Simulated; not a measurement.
# States layer by layer in 1T-GeI₂ under honeycomb SbBi

The density of states of 1T-GeI₂ under honeycomb SbBi, projected onto the atoms of each layer (r²SCAN-D4, 12 × 12 k-points in the plane). Symbols along the top name the layers, the dashed line is the valence edge. The brightest or darkest 1 % of values share one colour.

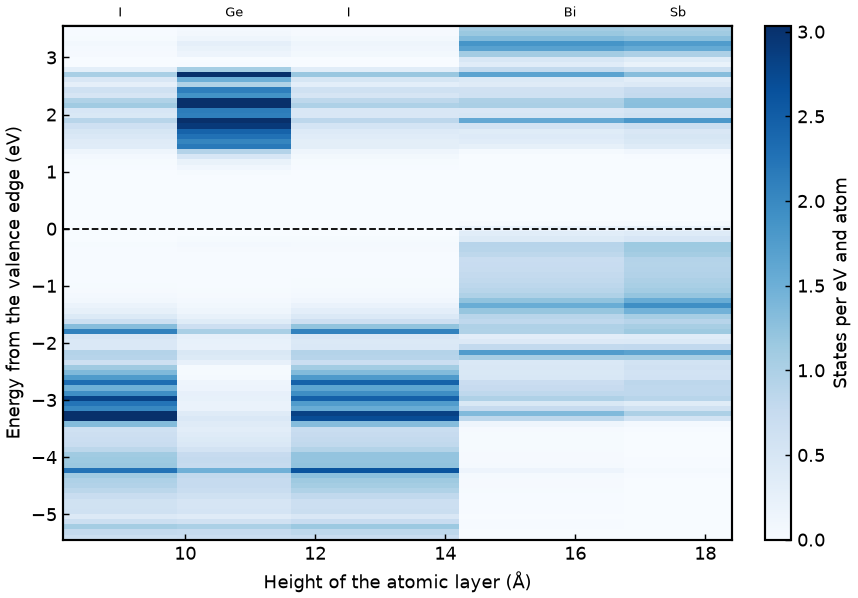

The lower sheet, 1T-GeI₂, has hardly any states from −1.4 to 1.3 eV, the upper one, honeycomb SbBi, from 0.0 to 1.4 eV. One pair of edges nearly coincides, so the kind of alignment isn't certain. Only some of the empty bands were computed, so the map stops below the last of them and may lack states near its top. Spin–orbit coupling is left out. Both sheets share one cell in the plane, so at least one of them is strained.

Measured cost: 30 s on 4 threads of Intel Xeon Platinum 8488C (Sapphire Rapids), shared host (SCF, bands and DOS, r2SCAN-D4, GeBiSbI2, 5 atoms, k-mesh 12×12×1, cutoff 500 eV).
